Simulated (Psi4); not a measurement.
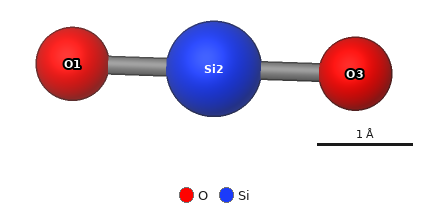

*The structure (ball-and-stick view, seen at a tilt; atoms are numbered from 1 in the order of the input).*

Bond lengths as drawn: O–Si 1.49 Å.

SiO₂: excited-state calculation (part 1 of 2)

- system: SiO₂, SMILES O=[Si]=O
- method: EOM-CCSD/2ZaPa-NR, RHF, sfX2C (Psi4 1.11)

The geometry comes from this level: GFN2-xTB.

What the program printed
```
Psi4 1.11 release

Relativistic analytic gradients are not implemented yet, re-routing to finite differences.

   => Loading Basis Set <=

    Name: 2ZAPA-NR
    Role: ORBITAL
    Keyword: BASIS

         ---------------------------------------------------------
                                   SCF
                              RHF Reference
                        1 Threads,   1525 MiB Core
         ---------------------------------------------------------

  ==> Geometry <==

    Molecular point group: c1
    Full point group: Cs

    Geometry (in Angstrom), charge = 0, multiplicity = 1:

       Center              X                  Y                   Z               Mass
    ------------   -----------------  -----------------  -----------------  -----------------
         O            0.823367239058     1.243229545135    -0.000000000000    15.994914619570
         SI          -0.000590813831     0.000362335342    -0.000000000000    27.976926534650
         O           -0.822333838409    -1.243863310897     0.000000000000    15.994914619570

  Running in c1 symmetry.

  Rotational constants: A = 669972.18969  B =      0.23700  C =      0.23700 [cm^-1]
  Rotational constants: A = 20085260953.90984  B =   7105.09607  C =   7105.09356 [MHz]
  Nuclear repulsion =   90.849657212139761

  Charge       = 0
  Multiplicity = 1
  Electrons    = 30
  Nalpha       = 15
  Nbeta        = 15

  ==> Algorithm <==

  SCF Algorithm Type is PK.
  DIIS enabled.
  MOM disabled.
  Fractional occupation disabled.
  Guess Type is SAD.
  Energy threshold   = 1.00e-08
  Density threshold  = 1.00e-08
  Integral threshold = 1.00e-12

  ==> Primary Basis <==

  Basis Set: 2ZAPA-NR
    Blend: 2ZAPA-NR
    Number of shells: 27
    Number of basis functions: 63
    Number of Cartesian functions: 67
    Spherical Harmonics?: true
    Max angular momentum: 2

   => Loading Basis Set <=

    Name: (2ZAPA-NR AUX)
    Role: DECON
    Keyword: BASIS_RELATIVISTIC

  ==> Integral Setup <==

  Using in-core PK algorithm.
   Calculation information:
      Number of atoms:                   3
      Number of AO shells:              27
      Number of primitives:             82
      Number of atomic orbitals:        67
      Number of basis functions:        63

      Integral cutoff                 1.00e-12
      Number of threads:                 1

  Performing in-core PK
  Using 4066272 doubles for integral storage.
  We computed 70406 shell quartets total.
  Whereas there are 71631 unique shell quartets.

  ==> DiskJK: Disk-Based J/K Matrices <==

    J tasked:                  Yes
    K tasked:                  Yes
    wK tasked:                  No
    Memory [MiB]:             1144
    Schwarz Cutoff:          1E-12

 OEINTS: Using relativistic (X2C) overlap, kinetic, and potential integrals.
         ------------------------------------------------------------
         Spin-Free X2C Integrals at the One-Electron Level (SFX2C-1e)
         ------------------------------------------------------------

  ==> X2C Options <==

    Computational Basis: 2ZAPA-NR
    X2C Basis: (2ZAPA-NR AUX)
    The X2C Hamiltonian will be computed in the X2C Basis

    Comparing only 63 out of 128 elements of H_Dirac

    The 1-norm of |H_X2C - H_Dirac| is: 84.011862844265

    WARNING: The X2C and Dirac Hamiltonians have substatially different eigenvalues!
             This is probably caused by the recontraction of the basis set.

  Minimum eigenvalue in the overlap matrix is 1.1607712678E-03.
  Reciprocal condition number of the overlap matrix is 2.0464521281E-04.
    Using symmetric orthogonalization.

  ==> Pre-Iterations <==

  SCF Guess: Superposition of Atomic Densities via on-the-fly atomic UHF (no occupation information).

   -------------------------
    Irrep   Nso     Nmo
   -------------------------
     A         63      63
   -------------------------
    Total      63      63
   -------------------------

  ==> Iterations <==

                        Total Energy        Delta E     RMS |[F,P]|

   @RHF iter SAD:  -438.17669301462752   -4.38177e+02   0.00000e+00
   @RHF iter   1:  -439.08806029264071   -9.11367e-01   1.21507e-02 ADIIS/DIIS
   @RHF iter   2:  -439.13235884012477   -4.42985e-02   1.13781e-02 ADIIS/DIIS
   @RHF iter   3:  -439.33118960671453   -1.98831e-01   3.25534e-04 ADIIS/DIIS
   @RHF iter   4:  -439.33146188368750   -2.72277e-04   4.26987e-05 DIIS
   @RHF iter   5:  -439.33146890288231   -7.01919e-06   9.43430e-06 DIIS
   @RHF iter   6:  -439.33146932964297   -4.26761e-07   2.45425e-06 DIIS
   @RHF iter   7:  -439.33146937201684   -4.23739e-08   1.01995e-06 DIIS
   @RHF iter   8:  -439.33146937807714   -6.06030e-09   6.50410e-07 DIIS
   @RHF iter   9:  -439.33146937950488   -1.42774e-09   1.52760e-07 DIIS
   @RHF iter  10:  -439.33146937964671   -1.41824e-10   1.43214e-08 DIIS
   @RHF iter  11:  -439.33146937964699   -2.84217e-13   1.95934e-09 DIIS
  Energy and wave function converged.

  ==> Post-Iterations <==

    Orbital Energies [Eh]
    ---------------------

    Doubly Occupied:

       1A    -69.063590     2A    -20.602234     3A    -20.602219
       4A     -6.261574     5A     -4.343901     6A     -4.343901
       7A     -4.342680     8A     -1.342227     9A     -1.312076
      10A     -0.659609    11A     -0.577210    12A     -0.556955
      13A     -0.556955    14A     -0.517377    15A     -0.517377

    Virtual:

      16A     -0.017106    17A      0.044815    18A      0.044815
      19A      0.068085    20A      0.114232    21A      0.130559
      22A      0.130561    23A      0.212516    24A      0.236090
      25A      0.236093    26A      0.244701    27A      0.276174
      28A      0.276174    29A      0.315547    30A      0.397111
      31A      0.473749    32A      0.473749    33A      0.549041
      34A      0.549041    35A      0.561246    36A      0.712507
      37A      0.712510    38A      0.886829    39A      0.999921
      40A      1.201395    41A      1.478577    42A      1.478577
      43A      1.490152    44A      1.490152    45A      1.619529
      46A      1.668338    47A      1.975485    48A      2.199080
      49A      2.537283    50A      2.537283    51A      2.690034
      52A      2.690036    53A      2.832643    54A      3.083480
      55A      3.083480    56A      3.122832    57A      3.122840
      58A      3.131490    59A      3.131490    60A      3.435246
      61A      3.435246    62A      3.799170    63A      4.059814

    Final Occupation by Irrep:
              A
    DOCC [    15 ]
    NA   [    15 ]
    NB   [    15 ]

  @RHF Final Energy:  -439.33146937964699

   => Energetics <=

    Nuclear Repulsion Energy =             90.8496572121397605
    One-Electron Energy =                -789.1624829244674402
    Two-Electron Energy =                 258.9813563326807184
    Total Energy =                       -439.3314693796469896

Computation Completed

Properties will be evaluated at   0.000000,   0.000000,   0.000000 [a0]

Properties computed using the SCF density matrix

 Multipole Moments:

 ------------------------------------------------------------------------------------
     Multipole            Electronic (a.u.)      Nuclear  (a.u.)        Total (a.u.)
 ------------------------------------------------------------------------------------

 L = 1.  Multiply by 2.5417464519 to convert [e a0] to [Debye]
 Dipole X            :         -0.0031998           -0.0000079           -0.0032077
 Dipole Y            :          0.0019450            0.0000049            0.0019499
 Dipole Z            :          0.0000000           -0.0000000            0.0000000
 Magnitude           :                                                    0.0037539

 ------------------------------------------------------------------------------------

	total time  =          1 seconds =       0.02 minutes
   => Loading Basis Set <=

    Name: (2ZAPA-NR AUX)
    Role: DECON
    Keyword: BASIS_RELATIVISTIC

 MINTS: Wrapper to libmints.

   Calculation information:
      Number of threads:                 1
      Number of atoms:                   3
      Number of AO shells:              27
      Number of SO shells:              27
      Number of primitives:             82
      Number of atomic orbitals:        67
      Number of basis functions:        63

      Number of irreps:                  1
      Integral cutoff                 1.00e-12
      Number of functions per irrep: [  63 ]

 OEINTS: Overlap, kinetic, potential, dipole, and quadrupole integrals
         stored in file 35.

      Computing two-electron integrals...done
      Computed 1003697 non-zero two-electron integrals.
        Stored in file 33.

	Wfn Parameters:
	--------------------
	Wavefunction         = CCSD
	Number of irreps     = 1
	Number of MOs        = 63
	Number of active MOs = 56
	AO-Basis             = NONE
	Semicanonical        = false
	Reference            = RHF
	Print Level          = 1

	IRREP	# MOs	# FZDC	# DOCC	# SOCC	# VIRT	# FZVR
	-----	-----	------	------	------	------	------
	 A	   63	    7	    8	    0	    48	    0
	Transforming integrals...
	IWL integrals will be deleted.
	(OO|OO)...
	Presorting SO-basis two-electron integrals.
	Sorting File: SO Ints (nn|nn) nbuckets = 1
	Constructing frozen core operators
	Starting first half-transformation.
	Sorting half-transformed integrals.
	First half integral transformation complete.
	Starting second half-transformation.
	Two-electron integral transformation complete.
	(OO|OV)...
	Starting second half-transformation.
	Two-electron integral transformation complete.
	(OO|VV)...
	Starting second half-transformation.
	Two-electron integral transformation complete.
	(OV|OO)...
	Starting first half-transformation.
	Sorting half-transformed integrals.
	First half integral transformation complete.
	Starting second half-transformation.
	Two-electron integral transformation complete.
	(OV|OV)...
	Starting second half-transformation.
	Two-electron integral transformation complete.
	(OV|VV)...
	Starting second half-transformation.
	Two-electron integral transformation complete.
	(VV|OO)...
	Starting first half-transformation.
	Sorting half-transformed integrals.
	First half integral transformation complete.
	Starting second half-transformation.
	Two-electron integral transformation complete.
	(VV|OV)...
	Starting second half-transformation.
	Two-electron integral transformation complete.
	(VV|VV)...
	Starting second half-transformation.
	Two-electron integral transformation complete.
	Frozen core energy     =   -471.42608006953867

	Size of irrep 0 of <ab|cd> integrals:      5.308 (MW) /     42.467 (MB)
	Total:                                     5.308 (MW) /     42.467 (MB)

	Size of irrep 0 of <ia|bc> integrals:      0.885 (MW) /      7.078 (MB)
	Total:                                     0.885 (MW) /      7.078 (MB)

	Size of irrep 0 of tijab amplitudes:       0.147 (MW) /      1.180 (MB)
	Total:                                     0.147 (MW) /      1.180 (MB)

	Nuclear Rep. energy          =     90.84965721213976
	SCF energy                   =   -439.33146937964699
	One-electron energy          =   -105.43052058318992
	Two-electron energy          =     46.67547406094207
	Reference energy             =   -439.33146937964676

	total time  =          1 seconds =       0.02 minutes
            **************************
            *                        *
            *        CCENERGY        *
            *                        *
            **************************

    Nuclear Rep. energy (wfn)     =   90.849657212139761
    SCF energy          (wfn)     = -439.331469379646990
    Reference energy    (file100) = -439.331469379646762

    Input parameters:
    -----------------
    Wave function   =     CCSD
    Reference wfn   =     RHF
    Brueckner       =     No
    Memory (Mbytes) =     1600.0
    Maxiter         =     50
    R_Convergence   =     1.0e-07
    E_Convergence   =     1.0e-06
    Restart         =     Yes
    DIIS            =     Yes
    AO Basis        =     NONE
    ABCD            =     NEW
    Cache Level     =     2
    Cache Type      =     LOW
    Print Level     =     1
    Num. of threads =     1
    # Amps to Print =     10
    Print MP2 Amps? =     No
    Analyze T2 Amps =     No
    Print Pair Ener =     No
    Local CC        =     No
    SCS-MP2         =     False
    SCSN-MP2        =     False
    SCS-CCSD        =     False

MP2 correlation energy -0.4747965945661868
                Solving CC Amplitude Equations
                ------------------------------
  Iter             Energy              RMS        T1Diag      D1Diag    New D1Diag    D2Diag
  ----     ---------------------    ---------   ----------  ----------  ----------   --------
     0        -0.474796594566187    0.000e+00    0.000000    0.000000    0.000000    0.141069
     1        -0.444845057893713    1.060e-01    0.022298    0.050413    0.050413    0.127991
     2        -0.462659897930255    4.859e-02    0.019874    0.044656    0.044656    0.142708
     3        -0.468847585617722    1.827e-02    0.024753    0.055626    0.055626    0.150423
     4        -0.468552616392639    3.974e-03    0.025651    0.057625    0.057625    0.152137
     5        -0.468501115917629    1.438e-03    0.025837    0.057902    0.057902    0.152428
     6        -0.468553204711751    5.004e-04    0.025938    0.058077    0.058077    0.152592
     7        -0.468538277220033    1.888e-04    0.025949    0.058043    0.058043    0.152587
     8        -0.468534952384841    6.255e-05    0.025953    0.058026    0.058026    0.152596
     9        -0.468537189078499    2.493e-05    0.025955    0.058021    0.058021    0.152604
    10        -0.468535446339926    1.004e-05    0.025955    0.058015    0.058015    0.152605
    11        -0.468535873891427    3.606e-06    0.025955    0.058013    0.058013    0.152606
    12        -0.468535775345056    1.403e-06    0.025955    0.058013    0.058013    0.152606
    13        -0.468535791080002    4.569e-07    0.025955    0.058013    0.058013    0.152606
    14        -0.468535796181775    1.710e-07    0.025955    0.058013    0.058013    0.152606
    15        -0.468535801220673    5.497e-08    0.025955    0.058013    0.058013    0.152606

    Iterations converged.

    Largest TIA Amplitudes:
              5   5        -0.0489648100
              4   6         0.0489612317
              2   0         0.0446084779
              2   4         0.0303957431
              5   1        -0.0269133955
              4   2        -0.0269129556
              2  14        -0.0141344296
              6  26         0.0125580428
              7  25        -0.0125580279
              4  27        -0.0109762600

    Largest TIjAb Amplitudes:
      6   6   5   5        -0.0358695647
      7   7   6   6        -0.0358649941
      5   5   5   5        -0.0351130521
      4   4   6   6        -0.0351094103
      6   7   5   6         0.0268130177
      7   6   6   5         0.0268130177
      3   3   0   0        -0.0263087917
      5   6   5  20        -0.0231070397
      6   5  20   5        -0.0231070397
      4   7   6  21         0.0231051867

    SCF energy       (wfn)                    = -439.331469379646990
    Reference energy (file100)                = -439.331469379646762

    Opposite-spin MP2 correlation energy      =   -0.343716412999204
    Same-spin MP2 correlation energy          =   -0.131080181566983
    Singles MP2 correlation energy            =   -0.000000000000000
    MP2 correlation energy                    =   -0.474796594566187
      * MP2 total energy                      = -439.806265974212977
```

Cost: the Psi4 run behind this (3 atoms in its input) took 13 s (wall time) on one thread of Intel Xeon Platinum 8375C (Ice Lake). Command: `psi4 -i job.dat -o job.out -n 1`. The host was shared with other jobs.
